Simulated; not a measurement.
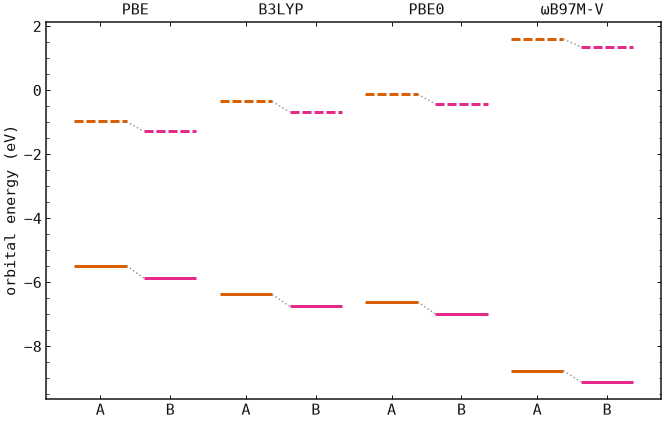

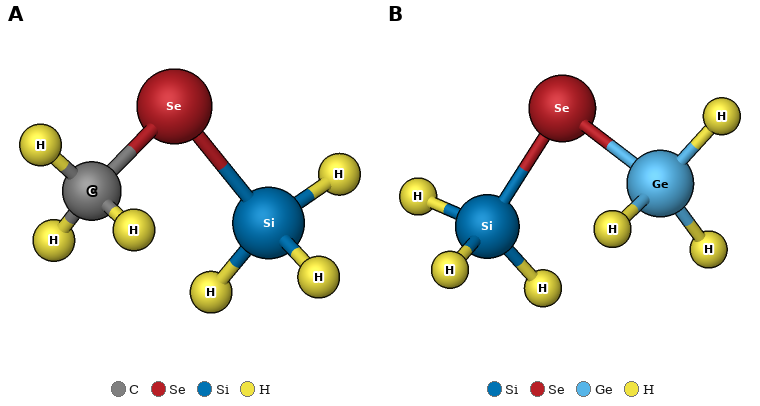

One change: A, CH₆SeSi (SMILES C[Se][SiH3]), becomes B, GeSiH₆Se (SMILES [SiH3][Se][GeH3]). CH₃ on Se is replaced by GeH₃. HOMO (solid) and LUMO (dashed) computed in def2-TZVPP at PBE0-D4/def2-TZVP geometries, both minima by their frequencies, gas phase. Empty levels above zero depend strongly on the basis.

**What does the change do to HOMO and LUMO?**

PBE: the HOMO falls by 0.39 eV, the LUMO falls by 0.31 eV, and the separation goes from 4.51 to 4.59 eV. B3LYP: the HOMO falls by 0.37 eV, the LUMO falls by 0.33 eV, and the separation goes from 6.03 to 6.08 eV. PBE0: the HOMO falls by 0.38 eV, the LUMO falls by 0.30 eV, and the separation goes from 6.48 to 6.56 eV. ωB97M-V: the HOMO falls by 0.34 eV, the LUMO falls by 0.25 eV, and the separation goes from 10.37 to 10.46 eV.

**Do the functionals agree on the effect?**

They agree on the direction for both levels; the HOMO shift lies between −0.39 and −0.34 eV and the LUMO shift between −0.33 and −0.25 eV, while the separations themselves differ by up to 5.9 eV between functionals.
